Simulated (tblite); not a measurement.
# Run report: C₃H₁₂SSi₃, geometry relaxation (part 1 of 2)

C₃H₁₂SSi₃, computed with GFN2-xTB geometry optimisation, gas phase (tblite 0.8.0).

It belongs to a series of runs on one base structure; here: constitutional isomer.

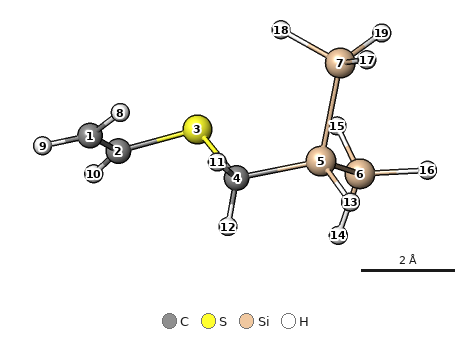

*The starting structure (ball-and-stick view, seen at a tilt; atoms are numbered from 1 in the order of the input).*

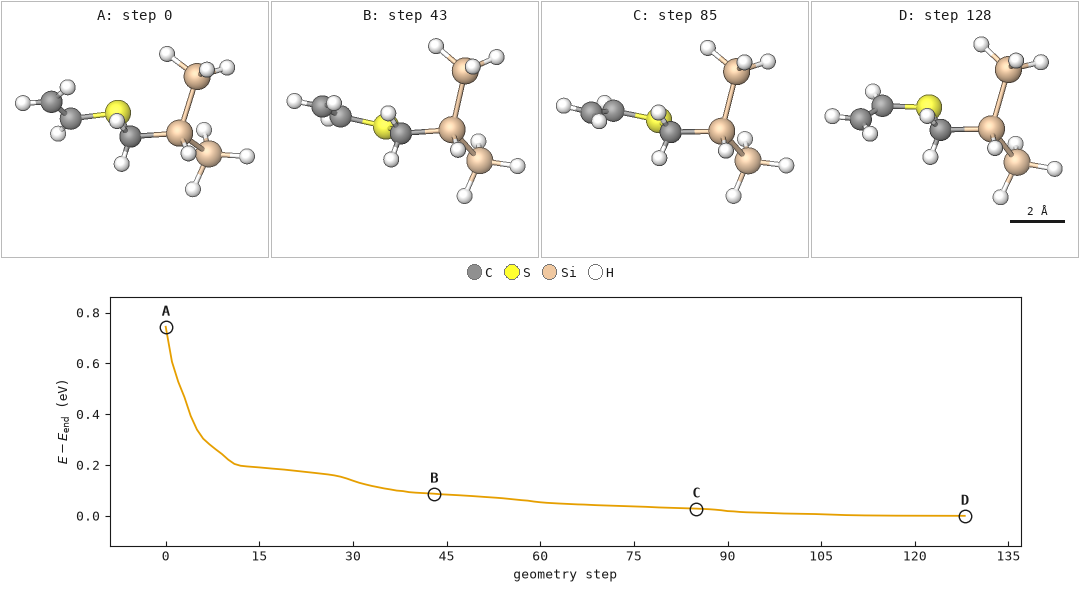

*Frames of the relaxation (ball-and-stick view, seen at a tilt) above the curves, on which the letters mark them (steps are counted from 0).*

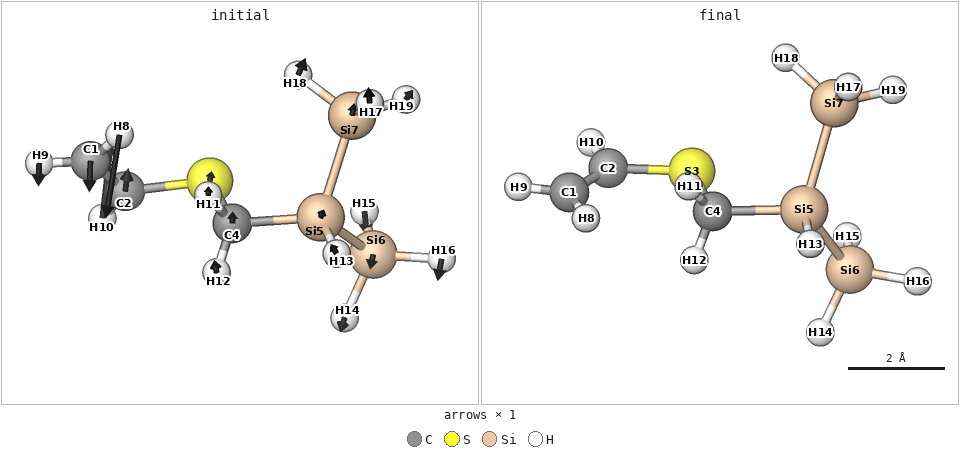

*Before (left) and after (right) the relaxation, at one scale (ball-and-stick view, seen at a tilt). The black arrows give the displacements, at true length.*

The energy falls by 0.744 eV in 128 geometry steps. The largest force component goes from 2.6 to 0.009 eV/Å. H8 moves most after the best rigid fit: 1.78 Å. By element the largest moves are H 1.78 Å, C 0.66 Å, Si 0.32 Å, S 0.21 Å. Distances before and after: Si5–Si7 2.239 → 2.329 Å, Si5–Si6 2.259 → 2.326 Å, C4–Si5 1.870 → 1.924 Å, C1–C2 1.361 → 1.322 Å. Among the angles that change: Si6–Si5–Si7 105.6° → 119.3°, S3–C2–H10 123.3° → 109.9°, C1–C2–S3 115.5° → 127.9°. (Atoms are counted from 1 in the order of the input.)

The input and output of the run follow.

**The input**
```
{"job": {"kind": "relax", "xc": "GFN2-xTB", "basis": "xTB"}, "charge": 0, "multiplicity": 1}
C      3.537500     0.524500     0.574000
C      2.981900     0.230700    -0.633100
S      1.326300    -0.433000    -0.577000
C      0.297000     0.967300     0.034700
Si    -1.493300     0.441600     0.158800
Si    -2.204300    -0.340900    -1.837400
Si    -1.763200    -1.252200     1.598200
H      2.874300     0.333600     1.432000
H      4.528200     0.923700     0.675400
H      3.528900     0.372900    -1.546200
H      0.670600     1.147100     1.079600
H      0.400400     1.868900    -0.546900
H     -2.279200     1.592100     0.594700
H     -1.822100     0.698700    -2.826800
H     -1.552600    -1.613100    -2.153500
H     -3.661700    -0.533900    -1.762600
H     -2.430700    -0.777000     2.809800
H     -0.415500    -1.785400     1.890400
H     -2.532200    -2.356400     1.028500
```

The first line tells a small driver script what to run in tblite; the rest is the geometry in Å.

Launch command:
```bash
OMP_NUM_THREADS=1 python <driver script> task.json out
```

**Log**
```
step      E/eV     max force
  0    -568.07734    2.769
  1    -568.21491    2.209
  2    -568.29340    0.673
  3    -568.35441    0.600
  4    -568.42816    0.871
  5    -568.48197    0.517
  6    -568.51771    0.372
  7    -568.53990    0.333
  8    -568.55961    0.339
  9    -568.57813    0.319
 10    -568.60010    0.323
 11    -568.61715    0.257
 12    -568.62442    0.171
 13    -568.62704    0.100
 14    -568.62887    0.100
 15    -568.63092    0.122
 16    -568.63325    0.137
 17    -568.63544    0.107
 18    -568.63744    0.109
 19    -568.63955    0.118
 20    -568.64205    0.129
 21    -568.64488    0.124
 22    -568.64769    0.118
 23    -568.65031    0.143
 24    -568.65292    0.138
 25    -568.65563    0.125
 26    -568.65857    0.127
 27    -568.66224    0.177
 28    -568.66738    0.250
 29    -568.67459    0.295
 30    -568.68322    0.273
 31    -568.69138    0.213
 32    -568.69780    0.212
 33    -568.70373    0.249
 34    -568.70851    0.274
 35    -568.71364    0.268
 36    -568.71759    0.188
 37    -568.72208    0.150
 38    -568.72413    0.145
 39    -568.72828    0.141
 40    -568.73025    0.123
 41    -568.73168    0.088
 42    -568.73291    0.124
 43    -568.73439    0.126
 44    -568.73649    0.085
 45    -568.73794    0.103
 46    -568.73933    0.093
 47    -568.74047    0.083
 48    -568.74182    0.090
 49    -568.74349    0.111
 50    -568.74536    0.096
 51    -568.74702    0.090
 52    -568.74855    0.111
 53    -568.75033    0.138
 54    -568.75229    0.196
 55    -568.75478    0.161
 56    -568.75745    0.100
 57    -568.75978    0.097
 58    -568.76171    0.107
 59    -568.76534    0.124
 60    -568.76810    0.113
 61    -568.77015    0.112
 62    -568.77171    0.096
 63    -568.77297    0.086
 64    -568.77428    0.097
 65    -568.77539    0.070
 66    -568.77649    0.080
 67    -568.77713    0.079
 68    -568.77854    0.073
 69    -568.77953    0.077
 70    -568.78033    0.069
 71    -568.78111    0.090
 72    -568.78213    0.091
 73    -568.78311    0.062
 74    -568.78391    0.066
 75    -568.78453    0.053
 76    -568.78520    0.085
 77    -568.78609    0.087
 78    -568.78738    0.096
 79    -568.78845    0.083
 80    -568.78917    0.074
 81    -568.78967    0.067
 82    -568.79024    0.078
 83    -568.79105    0.066
 84    -568.79205    0.074
 85    -568.79306    0.086
 86    -568.79414    0.095
 87    -568.79537    0.126
 88    -568.79715    0.194
 89    -568.79945    0.128
 90    -568.80282    0.129
 91    -568.80401    0.117
 92    -568.80617    0.137
 93    -568.80748    0.096
 94    -568.80815    0.207
 95    -568.80913    0.088
 96    -568.80959    0.085
 97    -568.81060    0.090
 98    -568.81129    0.076
 99    -568.81228    0.054
100    -568.81270    0.056
101    -568.81294    0.040
102    -568.81320    0.043
103    -568.81369    0.065
104    -568.81443    0.087
105    -568.81534    0.154
106    -568.81633    0.100
107    -568.81726    0.062
108    -568.81805    0.049
109    -568.81858    0.056
110    -568.81914    0.071
111    -568.81950    0.043
112    -568.81983    0.044
113    -568.82010    0.046
114    -568.82044    0.036
115    -568.82065    0.029
116    -568.82077    0.024
117    -568.82085    0.024
118    -568.82095    0.026
119    -568.82108    0.023
120    -568.82117    0.019
121    -568.82121    0.013
122    -568.82124    0.013
123    -568.82127    0.012
124    -568.82131    0.014
125    -568.82136    0.014
126    -568.82141    0.014
127    -568.82145    0.011
128    -568.82147    0.009
```

**Trajectory as extended XYZ (Å, eV, eV/Å), 12 of the 129 frames kept, from step=0 to step=128**
```
19
Properties=species:S:1:pos:R:3:forces:R:3 step=0 energy=-568.07734
C     3.5375    0.5245    0.5740   -1.5880  -0.6630  -1.5760
C     2.9819    0.2307   -0.6331    0.7990   0.6630   2.5670
S     1.3263   -0.4330   -0.5770   -0.1580   0.2270  -0.8340
C     0.2970    0.9673    0.0347    1.1240  -0.0120   1.4750
Si   -1.4933    0.4416    0.1588   -0.7450   0.1230  -0.2240
Si   -2.2043   -0.3409   -1.8374   -0.0590   0.2520  -0.8310
Si   -1.7632   -1.2522    1.5982    0.3950  -0.7480   0.8600
H     2.8743    0.3336    1.4320    0.9090   0.2820  -0.2270
H     4.5282    0.9237    0.6754   -0.0620   0.0250   0.1670
H     3.5289    0.3729   -1.5462   -0.3140  -0.2030  -0.2790
H     0.6706    1.1471    1.0796   -0.1910   0.1900  -0.8850
H     0.4004    1.8689   -0.5469    0.3930   0.0500  -0.2630
H    -2.2792    1.5921    0.5947    0.0810   0.4060   0.0780
H    -1.8221    0.6987   -2.8268   -0.2810  -0.4120  -0.0790
H    -1.5526   -1.6131   -2.1535   -0.1230   0.0650  -0.1300
H    -3.6617   -0.5339   -1.7626    0.1730   0.0110  -0.2080
H    -2.4307   -0.7770    2.8098    0.0290  -0.2080   0.1250
H    -0.4155   -1.7854    1.8904   -0.3130  -0.0460   0.2080
H    -2.5322   -2.3564    1.0285   -0.0680  -0.0040   0.0570
19
Properties=species:S:1:pos:R:3:forces:R:3 step=12 energy=-568.62442
C     3.4954    0.5334    0.5995   -0.0880  -0.0250  -0.1450
C     2.9241    0.2454   -0.5559   -0.0080  -0.0400   0.0510
S     1.2594   -0.3426   -0.7452    0.1270  -0.0580  -0.0440
C     0.3240    0.9892    0.0702   -0.0230  -0.0460  -0.0020
Si   -1.5133    0.4410    0.1692   -0.0390  -0.0920  -0.1090
Si   -2.2021   -0.2803   -1.9303   -0.0600  -0.0680  -0.0680
Si   -1.7227   -1.2924    1.6982   -0.0520  -0.0060   0.0200
H     2.9874    0.4110    1.5410   -0.0410   0.0530   0.0070
H     4.5010    0.9116    0.6367    0.0650   0.0040   0.0320
H     3.4383    0.3212   -1.5010    0.0770  -0.0050  -0.0050
H     0.7632    1.1520    1.0493   -0.0150   0.0530   0.0610
H     0.4652    1.8824   -0.5359   -0.0320   0.0440   0.0560
H    -2.1719    1.6903    0.6000   -0.0210   0.0380   0.0360
H    -1.9282    0.6179   -3.0513    0.0040   0.0360  -0.0270
H    -1.6004   -1.5761   -2.2579    0.0300   0.0520  -0.0010
H    -3.6492   -0.5218   -1.9176   -0.0110   0.0640   0.0030
H    -2.4014   -0.9208    2.9374   -0.0080   0.0450   0.0940
H    -0.4462   -1.8888    2.0728    0.1060  -0.0380   0.0660
H    -2.5325   -2.3633    1.1133   -0.0100  -0.0130  -0.0240
19
Properties=species:S:1:pos:R:3:forces:R:3 step=23 energy=-568.65031
C     3.4956    0.5532    0.5894    0.0150   0.0680   0.0620
C     2.9540    0.2380   -0.5711    0.0220  -0.0050  -0.0230
S     1.2895   -0.3167   -0.7870   -0.0400  -0.0590  -0.0530
C     0.3089    0.9554    0.0781    0.0460  -0.0090  -0.0210
Si   -1.5250    0.3805    0.1486    0.0220   0.1160  -0.0800
Si   -2.2272   -0.2653   -1.9808    0.0390   0.0450   0.0520
Si   -1.7144   -1.2976    1.7426    0.0310   0.0050  -0.0140
H     2.9437    0.4935    1.5130   -0.0030   0.0470   0.0010
H     4.5135    0.8987    0.6568   -0.0080  -0.0160   0.0040
H     3.5090    0.2604   -1.4974   -0.0030  -0.0440   0.0090
H     0.7196    1.1152    1.0731    0.0230  -0.0480  -0.0480
H     0.4287    1.8716   -0.4981   -0.0270   0.0340   0.0560
H    -2.1544    1.6445    0.6027   -0.0450  -0.0390   0.0000
H    -1.9492    0.6394   -3.1008    0.0050   0.0220   0.0520
H    -1.5873   -1.5411   -2.3053   -0.0600  -0.0200  -0.0420
H    -3.6816   -0.4589   -1.9580    0.0240  -0.0240  -0.0170
H    -2.3690   -0.9077    2.9906   -0.0520   0.0500   0.0380
H    -0.4425   -1.8930    2.1469    0.0740  -0.0200   0.0000
H    -2.5216   -2.3610    1.1492   -0.0630  -0.1020   0.0230
19
Properties=species:S:1:pos:R:3:forces:R:3 step=35 energy=-568.71364
C     3.4654    0.6582    0.5746    0.0440   0.1150   0.0570
C     3.0091    0.1911   -0.5722   -0.0740   0.0000  -0.0450
S     1.3462   -0.2013   -0.9914   -0.1250   0.0560   0.0130
C     0.3040    0.8759    0.0688    0.1120  -0.0930  -0.0750
Si   -1.5332    0.2577    0.1079    0.2210   0.1520   0.0070
Si   -2.2451   -0.2114   -2.0511   -0.0440  -0.0020  -0.0820
Si   -1.6894   -1.3301    1.7994    0.0370  -0.1050   0.0720
H     2.8250    0.8707    1.4096   -0.0520   0.0520   0.1000
H     4.5120    0.8692    0.7143   -0.0180  -0.0390  -0.0230
H     3.6718   -0.0247   -1.3954   -0.0380  -0.0920  -0.0500
H     0.7447    0.8599    1.0633   -0.0910   0.0420  -0.0120
H     0.3966    1.8829   -0.3427   -0.0390  -0.0810   0.0880
H    -2.2279    1.4766    0.6029    0.0650  -0.0170  -0.0370
H    -1.9377    0.8066   -3.0648    0.0170  -0.0530   0.0730
H    -1.7126   -1.4882   -2.5237    0.0550  -0.0080  -0.0270
H    -3.7030   -0.3627   -2.0555   -0.0410   0.0250   0.0210
H    -2.3220   -0.7788    3.0039    0.0150  -0.0020  -0.0080
H    -0.3949   -1.8705    2.2433   -0.0740   0.0330  -0.0530
H    -2.5189   -2.4717    1.4012    0.0300   0.0160  -0.0190
```

The GFN2-xTB geometry optimisation behind this (19 atoms in its input) took 2.4 s (wall time) on one thread of Arm Neoverse N1, with a peak memory of 0.18 GiB. The host was shared with other jobs, which can slow a run.
